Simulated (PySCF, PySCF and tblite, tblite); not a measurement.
# C5H12S2: conformers and averaged spectra

Aim: find the conformers of C5H12S2 (`CSC[C@H](C)SC`), weigh them, and average their properties.

Computed with tblite 0.8.0 (tight binding) and PySCF 2.14.0 (DFT, with response routines of our own); each step states its level. Atoms count from 0 throughout.

### 1 The starting structure

19 atoms, charge 0, multiplicity 1; geometry from: MMFF94s geometry.

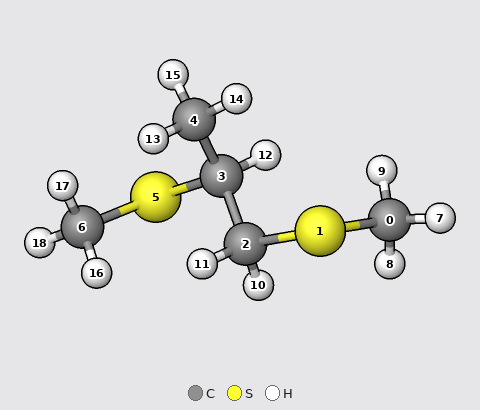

The starting geometry (carbon grey, sulfur yellow, hydrogen white), atoms numbered.

### 2 GFN2-xTB relaxation, conformer 1

Job settings and geometry (Å):

```
{"job": {"xc": "GFN2-xTB", "basis": "xTB", "kind": "relax"}, "charge": 0, "multiplicity": 1}
C      3.127300    -0.066300    -0.018100
S      1.960100     0.499200     1.251800
C      0.481200    -0.440100     0.755300
C     -0.189300     0.085500    -0.546200
C     -0.745700     1.494600    -0.409200
S     -1.496600    -1.095000    -1.124500
C     -2.719400    -0.956200     0.199300
H      4.123500     0.321300     0.219300
H      3.167900    -1.158400    -0.043600
H      2.823100     0.320300    -0.992600
H      0.754200    -1.492100     0.656300
H     -0.230500    -0.368500     1.593600
H      0.545200     0.076500    -1.336100
H     -1.410500     1.602100     0.439800
H      0.062100     2.230500    -0.284200
H     -1.292400     1.792500    -1.307900
H     -2.294900    -1.247000     1.169500
H     -3.127600     0.047300     0.260600
H     -3.547600    -1.636800    -0.013100
```

Launch:

```bash
OMP_NUM_THREADS=1 python ens_run.py task.json out
```

This one command runs the whole study; its stages follow in the order run.

Log:

```text
step      E/eV     max force
  0    -634.11643    0.931
  1    -634.15221    0.349
  2    -634.16508    0.262
  3    -634.17380    0.216
  4    -634.18071    0.234
  5    -634.18416    0.133
  6    -634.18655    0.122
  7    -634.18829    0.085
  8    -634.18933    0.082
  9    -634.18982    0.049
 10    -634.19014    0.056
 11    -634.19050    0.052
 12    -634.19091    0.053
 13    -634.19134    0.054
 14    -634.19172    0.048
 15    -634.19206    0.056
 16    -634.19236    0.046
 17    -634.19258    0.032
 18    -634.19258    0.032
 19    -634.19268    0.026
 20    -634.19286    0.025
 21    -634.19291    0.021
 22    -634.19306    0.022
 23    -634.19313    0.017
 24    -634.19318    0.017
 25    -634.19323    0.018
 26    -634.19328    0.018
 27    -634.19333    0.020
 28    -634.19340    0.021
 29    -634.19346    0.018
 30    -634.19352    0.018
 31    -634.19357    0.014
 32    -634.19361    0.016
 33    -634.19365    0.016
 34    -634.19370    0.020
 35    -634.19374    0.021
 36    -634.19378    0.016
 37    -634.19381    0.014
 38    -634.19383    0.012
 39    -634.19385    0.011
 40    -634.19387    0.013
 41    -634.19388    0.014
 42    -634.19390    0.013
 43    -634.19392    0.013
 44    -634.19394    0.016
 45    -634.19397    0.020
 46    -634.19400    0.021
 47    -634.19404    0.017
 48    -634.19407    0.014
 49    -634.19410    0.017
 50    -634.19413    0.022
 51    -634.19416    0.021
 52    -634.19419    0.015
 53    -634.19421    0.011
 54    -634.19423    0.014
 55    -634.19425    0.017
 56    -634.19427    0.016
 57    -634.19429    0.011
 58    -634.19431    0.010
 59    -634.19433    0.012
 60    -634.19436    0.018
 61    -634.19439    0.019
 62    -634.19442    0.011
 63    -634.19443    0.009
 64    -634.19444    0.009
 65    -634.19446    0.014
 66    -634.19447    0.014
 67    -634.19449    0.009
 68    -634.19450    0.007
 69    -634.19451    0.009
 70    -634.19453    0.016
 71    -634.19456    0.020
 72    -634.19459    0.016
 73    -634.19463    0.013
 74    -634.19465    0.012
 75    -634.19468    0.012
 76    -634.19469    0.011
 77    -634.19471    0.007
 78    -634.19471    0.008
 79    -634.19473    0.012
 80    -634.19475    0.018
 81    -634.19479    0.020
 82    -634.19482    0.016
 83    -634.19485    0.013
 84    -634.19487    0.014
 85    -634.19490    0.016
 86    -634.19494    0.018
 87    -634.19497    0.015
 88    -634.19500    0.011
 89    -634.19501    0.012
 90    -634.19503    0.014
 91    -634.19504    0.010
 92    -634.19505    0.007
 93    -634.19506    0.006
 94    -634.19506    0.008
 95    -634.19507    0.010
 96    -634.19509    0.009
 97    -634.19510    0.009
 98    -634.19512    0.009
 99    -634.19513    0.007
100    -634.19514    0.007
101    -634.19515    0.007
102    -634.19516    0.007
103    -634.19517    0.007
104    -634.19518    0.008
105    -634.19519    0.007
106    -634.19520    0.008
107    -634.19521    0.009
108    -634.19522    0.009
109    -634.19524    0.009
110    -634.19526    0.008
111    -634.19527    0.008
112    -634.19528    0.007
113    -634.19529    0.006
114    -634.19530    0.005
115    -634.19530    0.005
116    -634.19530    0.006
117    -634.19531    0.009
118    -634.19532    0.010
119    -634.19534    0.009
120    -634.19535    0.007
121    -634.19535    0.006
122    -634.19536    0.006
123    -634.19536    0.006
124    -634.19537    0.005
125    -634.19537    0.005
126    -634.19537    0.003
```

Gain 0.079 eV; displacement 0.11 Å root mean square.

GFN2-xTB relaxation, conformer 2:

Job settings and geometry (Å):

```
{"job": {"xc": "GFN2-xTB", "basis": "xTB", "kind": "relax"}, "charge": 0, "multiplicity": 1}
C      2.972900     0.332800     0.101300
S      2.279600    -1.267500    -0.386000
C      0.742800    -0.721800    -1.177700
C     -0.342300    -0.206400    -0.209900
C     -0.878400    -1.326100     0.709700
S     -1.724100     0.499700    -1.199200
C     -2.560800     1.464700     0.082200
H      2.349100     0.812200     0.871000
H      3.969800     0.186000     0.519200
H      3.041000     0.991400    -0.763300
H      1.001600     0.054800    -1.909400
H      0.349700    -1.577100    -1.749700
H      0.062100     0.598400     0.419900
H     -1.644000    -0.956800     1.383600
H     -1.307000    -2.140000     0.121500
H     -0.085000    -1.739600     1.341500
H     -3.354300     2.056100    -0.375300
H     -3.019200     0.799100     0.829600
H     -1.863600     2.149600     0.579500
```

Log:

```text
step      E/eV     max force
  0    -634.07988    0.932
  1    -634.11539    0.407
  2    -634.12872    0.202
  3    -634.13426    0.168
  4    -634.14108    0.215
  5    -634.14411    0.141
  6    -634.14634    0.119
  7    -634.14795    0.090
  8    -634.14927    0.087
  9    -634.15002    0.068
 10    -634.15051    0.054
 11    -634.15097    0.053
 12    -634.15153    0.079
 13    -634.15213    0.083
 14    -634.15265    0.071
 15    -634.15303    0.068
 16    -634.15330    0.042
 17    -634.15350    0.041
 18    -634.15369    0.033
 19    -634.15369    0.033
 20    -634.15378    0.027
 21    -634.15396    0.025
 22    -634.15401    0.029
 23    -634.15419    0.032
 24    -634.15430    0.025
 25    -634.15441    0.023
 26    -634.15449    0.024
 27    -634.15459    0.029
 28    -634.15470    0.033
 29    -634.15482    0.033
 30    -634.15492    0.029
 31    -634.15503    0.025
 32    -634.15516    0.026
 33    -634.15530    0.025
 34    -634.15540    0.022
 35    -634.15550    0.020
 36    -634.15560    0.023
 37    -634.15573    0.026
 38    -634.15585    0.028
 39    -634.15592    0.019
 40    -634.15595    0.011
 41    -634.15597    0.012
 42    -634.15599    0.015
 43    -634.15604    0.020
 44    -634.15609    0.019
 45    -634.15613    0.013
 46    -634.15616    0.013
 47    -634.15619    0.013
 48    -634.15621    0.013
 49    -634.15623    0.010
 50    -634.15624    0.010
 51    -634.15625    0.011
 52    -634.15627    0.012
 53    -634.15627    0.009
 54    -634.15628    0.007
 55    -634.15629    0.007
 56    -634.15630    0.009
 57    -634.15631    0.011
 58    -634.15632    0.010
 59    -634.15634    0.008
 60    -634.15635    0.007
 61    -634.15636    0.010
 62    -634.15637    0.012
 63    -634.15639    0.011
 64    -634.15640    0.009
 65    -634.15641    0.007
 66    -634.15642    0.010
 67    -634.15643    0.010
 68    -634.15645    0.009
 69    -634.15646    0.008
 70    -634.15648    0.009
 71    -634.15650    0.013
 72    -634.15654    0.016
 73    -634.15658    0.016
 74    -634.15662    0.011
 75    -634.15664    0.007
 76    -634.15664    0.005
 77    -634.15665    0.005
 78    -634.15666    0.005
 79    -634.15666    0.005
 80    -634.15666    0.004
 81    -634.15667    0.005
 82    -634.15667    0.007
 83    -634.15668    0.008
 84    -634.15669    0.007
 85    -634.15670    0.008
 86    -634.15670    0.009
 87    -634.15671    0.008
 88    -634.15672    0.007
 89    -634.15673    0.006
 90    -634.15673    0.007
 91    -634.15674    0.008
 92    -634.15675    0.009
 93    -634.15676    0.007
 94    -634.15677    0.007
 95    -634.15677    0.007
 96    -634.15679    0.009
 97    -634.15680    0.012
 98    -634.15682    0.010
 99    -634.15684    0.012
100    -634.15685    0.010
101    -634.15686    0.009
102    -634.15687    0.011
103    -634.15689    0.009
104    -634.15690    0.009
105    -634.15691    0.010
106    -634.15692    0.009
107    -634.15694    0.009
108    -634.15696    0.013
109    -634.15698    0.012
110    -634.15700    0.009
111    -634.15702    0.009
112    -634.15702    0.006
113    -634.15703    0.004
114    -634.15703    0.002
```

Gain 0.077 eV; displacement 0.09 Å root mean square.

### 3 Shieldings, conformer 1: B97-2/pcSseg-1 in dimethylsulfoxide

Job settings and geometry (Å):

```
{"job": {"xc": "B97-2", "basis": "pcSseg-1", "solvent": "dimethylsulfoxide", "kind": "nmr", "pop": true}, "charge": 0, "multiplicity": 1}
C      3.138170    -0.147160    -0.047839
S      1.985651     0.569551     1.155686
C      0.472153    -0.360090     0.741336
C     -0.198772     0.147238    -0.522522
C     -0.777179     1.541022    -0.362428
S     -1.448645    -1.070834    -1.102322
C     -2.718750    -0.997449     0.192007
H      4.114530     0.270764     0.173249
H      3.158665    -1.226748     0.071946
H      2.842341     0.122158    -1.057576
H      0.744451    -1.412075     0.646990
H     -0.178546    -0.230813     1.606141
H      0.516780     0.137239    -1.349406
H     -1.491485     1.573496     0.457662
H      0.025202     2.241439    -0.138831
H     -1.272758     1.853263    -1.278522
H     -2.283224    -1.233746     1.157694
H     -3.185297    -0.017398     0.201303
H     -3.453091    -1.750605    -0.074270
```

Log:

```text
coarse grid: 16120 points
cycle   1  E = -993.9984052389  dE =  4.315e-01  |g| = 3.394e-01  |ddm| = 3.809e+00
cycle   2  E = -994.0047684784  dE = -6.363e-03  |g| = 3.238e-01  |ddm| = 6.954e-01
cycle   3  E = -994.0312164350  dE = -2.645e-02  |g| = 4.070e-02  |ddm| = 2.837e-01
cycle   4  E = -994.0316015560  dE = -3.851e-04  |g| = 1.614e-02  |ddm| = 6.507e-02
cycle   5  E = -994.0316572878  dE = -5.573e-05  |g| = 3.946e-03  |ddm| = 1.978e-02
cycle   6  E = -994.0316604477  dE = -3.160e-06  |g| = 1.374e-03  |ddm| = 4.273e-03
final grid: 144000 points
cycle   7  E = -994.0694989623  dE = -6.571e-05  |g| = 3.843e-03  |ddm| = 2.703e-02
cycle   8  E = -994.0694988426  dE =  1.197e-07  |g| = 2.878e-03  |ddm| = 4.173e-03
cycle   9  E = -994.0695004771  dE = -1.635e-06  |g| = 9.553e-04  |ddm| = 2.946e-03
cycle  10  E = -994.0695006967  dE = -2.195e-07  |g| = 1.743e-04  |ddm| = 9.031e-04
cycle  11  E = -994.0695007040  dE = -7.383e-09  |g| = 5.728e-05  |ddm| = 2.202e-04
cycle  12  E = -994.0695007048  dE = -8.044e-10  |g| = 1.018e-05  |ddm| = 5.951e-05
converged SCF energy = -994.0695007048

GIAO shielding tensors (ppm)
atom      isotropic    diamagn.    paramagn.     s11        s22        s33       span
  0 C      166.424     250.699     -84.275    145.187    166.136    187.948     42.761
  1 S      561.325    1058.000    -496.675    443.741    485.539    754.694    310.952
  2 C      139.249     250.898    -111.649    115.446    147.276    155.027     39.581
  3 C      144.568     249.854    -105.285    120.963    145.561    167.181     46.218
  4 C      167.199     248.534     -81.335    147.439    167.274    186.883     39.444
  5 S      501.129    1058.773    -557.645    377.666    409.797    715.924    338.258
  6 C      174.176     251.152     -76.976    164.868    170.098    187.561     22.693
  7 H       29.764      28.063       1.701     24.527     26.316     38.447     13.920
  8 H       29.733      29.909      -0.175     24.931     27.211     37.058     12.127
  9 H       29.188      31.133      -1.946     23.306     28.829     35.427     12.121
 10 H       28.984      32.836      -3.852     22.193     31.396     33.363     11.170
 11 H       28.939      32.569      -3.630     22.566     30.305     33.946     11.380
 12 H       29.080      33.489      -4.409     24.237     28.604     34.399     10.162
 13 H       30.554      31.876      -1.322     26.414     29.771     35.476      9.062
 14 H       29.607      30.687      -1.080     23.194     30.248     35.379     12.186
 15 H       30.591      30.487       0.104     26.084     28.036     37.653     11.569
 16 H       29.566      31.195      -1.629     23.361     29.158     36.180     12.819
 17 H       29.382      30.277      -0.895     23.639     28.118     36.387     12.748
 18 H       29.972      28.476       1.496     24.751     26.591     38.575     13.823
```

Wall time 66 s (1 thread of AMD EPYC, shared host).

Key values: HOMO -6.08 eV, LUMO 0.94 eV; dipole 0.45 D.

### 4 Single-point energy, conformer 1: PBE0/def2-SVP in dimethylsulfoxide

Changed since step 3:

```diff
@@ -1,2 +1,2 @@
-{"job": {"xc": "B97-2", "basis": "pcSseg-1", "solvent": "dimethylsulfoxide", "kind": "nmr", "pop": true}, "charge": 0, "multiplicity": 1}
+{"job": {"xc": "PBE0", "basis": "def2-SVP", "solvent": "dimethylsulfoxide", "kind": "sp"}, "charge": 0, "multiplicity": 1}
 C      3.138170    -0.147160    -0.047839
```

Log:

```text
coarse grid: 16120 points
cycle   1  E = -993.1024306397  dE =  4.242e-01  |g| = 3.020e-01  |ddm| = 4.294e+00
cycle   2  E = -993.1105005853  dE = -8.070e-03  |g| = 2.689e-01  |ddm| = 7.375e-01
cycle   3  E = -993.1289622939  dE = -1.846e-02  |g| = 3.782e-02  |ddm| = 2.778e-01
cycle   4  E = -993.1293164850  dE = -3.542e-04  |g| = 1.198e-02  |ddm| = 6.639e-02
cycle   5  E = -993.1293539770  dE = -3.749e-05  |g| = 3.439e-03  |ddm| = 2.104e-02
cycle   6  E = -993.1293568514  dE = -2.874e-06  |g| = 6.772e-04  |ddm| = 3.656e-03
final grid: 144000 points
cycle   7  E = -993.2299451985  dE = -3.478e-05  |g| = 1.071e-02  |ddm| = 3.671e-02
cycle   8  E = -993.2299285639  dE =  1.663e-05  |g| = 1.333e-02  |ddm| = 2.411e-02
cycle   9  E = -993.2299752532  dE = -4.669e-05  |g| = 8.136e-04  |ddm| = 1.397e-02
cycle  10  E = -993.2299754176  dE = -1.643e-07  |g| = 2.136e-04  |ddm| = 1.083e-03
cycle  11  E = -993.2299754292  dE = -1.166e-08  |g| = 5.331e-05  |ddm| = 2.737e-04
cycle  12  E = -993.2299754300  dE = -7.576e-10  |g| = 1.532e-05  |ddm| = 7.785e-05
converged SCF energy = -993.2299754300
```

Run time: 28 s. Hardware: 1 thread of AMD EPYC, shared host.

Key values: HOMO -6.16 eV, LUMO 1.39 eV; dipole 0.44 D.

### 5 Shieldings, conformer 2: B97-2/pcSseg-1 in dimethylsulfoxide

Job settings and geometry (Å):

```
{"job": {"xc": "B97-2", "basis": "pcSseg-1", "solvent": "dimethylsulfoxide", "kind": "nmr", "pop": false}, "charge": 0, "multiplicity": 1}
C      2.972684     0.389932     0.080792
S      2.237306    -1.231895    -0.271692
C      0.714759    -0.709271    -1.125989
C     -0.366246    -0.249061    -0.163595
C     -0.893714    -1.391688     0.684610
S     -1.707361     0.507597    -1.179464
C     -2.539129     1.498771     0.093479
H      2.344755     0.944322     0.772288
H      3.939227     0.199993     0.535139
H      3.099302     0.937842    -0.848838
H      0.981128     0.081852    -1.827248
H      0.375829    -1.579979    -1.686330
H      0.013968     0.558505     0.469080
H     -1.615017    -1.036697     1.416858
H     -1.374067    -2.134286     0.051230
H     -0.067754    -1.865254     1.212435
H     -3.325142     2.049783    -0.411836
H     -2.971583     0.848914     0.848408
H     -1.828748     2.189872     0.539088
```

Log:

```text
coarse grid: 16120 points
cycle   1  E = -993.9973633653  dE =  4.255e-01  |g| = 3.390e-01  |ddm| = 3.811e+00
cycle   2  E = -994.0035576682  dE = -6.194e-03  |g| = 3.240e-01  |ddm| = 6.904e-01
cycle   3  E = -994.0301370734  dE = -2.658e-02  |g| = 3.817e-02  |ddm| = 2.818e-01
cycle   4  E = -994.0304703426  dE = -3.333e-04  |g| = 1.607e-02  |ddm| = 6.343e-02
cycle   5  E = -994.0305270813  dE = -5.674e-05  |g| = 3.541e-03  |ddm| = 1.994e-02
cycle   6  E = -994.0305296076  dE = -2.526e-06  |g| = 1.227e-03  |ddm| = 3.661e-03
final grid: 144000 points
cycle   7  E = -994.0693107492  dE = -6.555e-05  |g| = 3.858e-03  |ddm| = 2.777e-02
cycle   8  E = -994.0693108787  dE = -1.296e-07  |g| = 2.700e-03  |ddm| = 4.229e-03
cycle   9  E = -994.0693122417  dE = -1.363e-06  |g| = 8.774e-04  |ddm| = 2.566e-03
cycle  10  E = -994.0693124223  dE = -1.806e-07  |g| = 1.647e-04  |ddm| = 7.982e-04
cycle  11  E = -994.0693124287  dE = -6.369e-09  |g| = 6.020e-05  |ddm| = 2.243e-04
cycle  12  E = -994.0693124296  dE = -9.079e-10  |g| = 1.218e-05  |ddm| = 6.271e-05
converged SCF energy = -994.0693124296

GIAO shielding tensors (ppm)
atom      isotropic    diamagn.    paramagn.     s11        s22        s33       span
  0 C      166.000     250.400     -84.399    144.632    165.417    187.953     43.321
  1 S      562.752    1057.198    -494.445    440.476    486.341    761.441    320.965
  2 C      140.054     249.796    -109.742    119.903    141.401    158.858     38.955
  3 C      138.484     249.458    -110.974    115.693    132.232    167.527     51.834
  4 C      165.086     248.835     -83.749    144.090    164.073    187.094     43.005
  5 S      510.679    1059.013    -548.335    369.034    414.876    748.126    379.092
  6 C      165.529     250.469     -84.939    146.488    163.224    186.876     40.388
  7 H       29.214      31.599      -2.385     23.266     29.006     35.371     12.105
  8 H       29.794      28.080       1.714     24.576     26.325     38.481     13.905
  9 H       29.652      29.594       0.058     24.993     26.989     36.976     11.984
 10 H       29.102      32.093      -2.992     22.541     31.233     33.531     10.990
 11 H       29.422      31.439      -2.017     23.570     30.170     34.527     10.957
 12 H       29.157      34.427      -5.270     24.645     29.679     33.148      8.504
 13 H       30.108      31.423      -1.315     25.095     29.249     35.980     10.885
 14 H       31.144      31.206      -0.062     27.636     28.621     37.174      9.538
 15 H       29.659      30.893      -1.234     23.295     30.260     35.420     12.125
 16 H       29.694      28.227       1.467     24.467     26.263     38.352     13.884
 17 H       29.155      30.235      -1.080     23.416     27.968     36.081     12.665
 18 H       29.505      30.910      -1.405     24.171     27.764     36.582     12.411
```

It took 59 s on 1 thread of AMD EPYC, shared host.

This run: HOMO -6.17 eV, LUMO 0.90 eV; dipole 3.06 D.

### 6 Single-point energy, conformer 2: PBE0/def2-SVP in dimethylsulfoxide

Changed since step 5:

```diff
@@ -1,2 +1,2 @@
-{"job": {"xc": "B97-2", "basis": "pcSseg-1", "solvent": "dimethylsulfoxide", "kind": "nmr", "pop": false}, "charge": 0, "multiplicity": 1}
+{"job": {"xc": "PBE0", "basis": "def2-SVP", "solvent": "dimethylsulfoxide", "kind": "sp"}, "charge": 0, "multiplicity": 1}
 C      2.972684     0.389932     0.080792
```

Log:

```text
coarse grid: 16120 points
cycle   1  E = -993.1012321531  dE =  4.182e-01  |g| = 3.016e-01  |ddm| = 4.284e+00
cycle   2  E = -993.1090834579  dE = -7.851e-03  |g| = 2.697e-01  |ddm| = 7.315e-01
cycle   3  E = -993.1277362618  dE = -1.865e-02  |g| = 3.589e-02  |ddm| = 2.783e-01
cycle   4  E = -993.1280502809  dE = -3.140e-04  |g| = 1.220e-02  |ddm| = 6.397e-02
cycle   5  E = -993.1280895781  dE = -3.930e-05  |g| = 3.326e-03  |ddm| = 2.132e-02
cycle   6  E = -993.1280922813  dE = -2.703e-06  |g| = 7.000e-04  |ddm| = 3.647e-03
final grid: 144000 points
cycle   7  E = -993.2296307660  dE = -3.405e-05  |g| = 1.087e-02  |ddm| = 3.568e-02
cycle   8  E = -993.2296143457  dE =  1.642e-05  |g| = 1.342e-02  |ddm| = 2.462e-02
cycle   9  E = -993.2296618041  dE = -4.746e-05  |g| = 8.016e-04  |ddm| = 1.411e-02
cycle  10  E = -993.2296619634  dE = -1.593e-07  |g| = 2.105e-04  |ddm| = 1.041e-03
cycle  11  E = -993.2296619748  dE = -1.138e-08  |g| = 5.080e-05  |ddm| = 2.633e-04
cycle  12  E = -993.2296619754  dE = -6.764e-10  |g| = 1.571e-05  |ddm| = 7.588e-05
converged SCF energy = -993.2296619754
```

Run time: 25 s. Hardware: 1 thread of AMD EPYC, shared host.

This run: HOMO -6.25 eV, LUMO 1.28 eV; dipole 2.86 D.

(Part 1 of 2 ends here.)
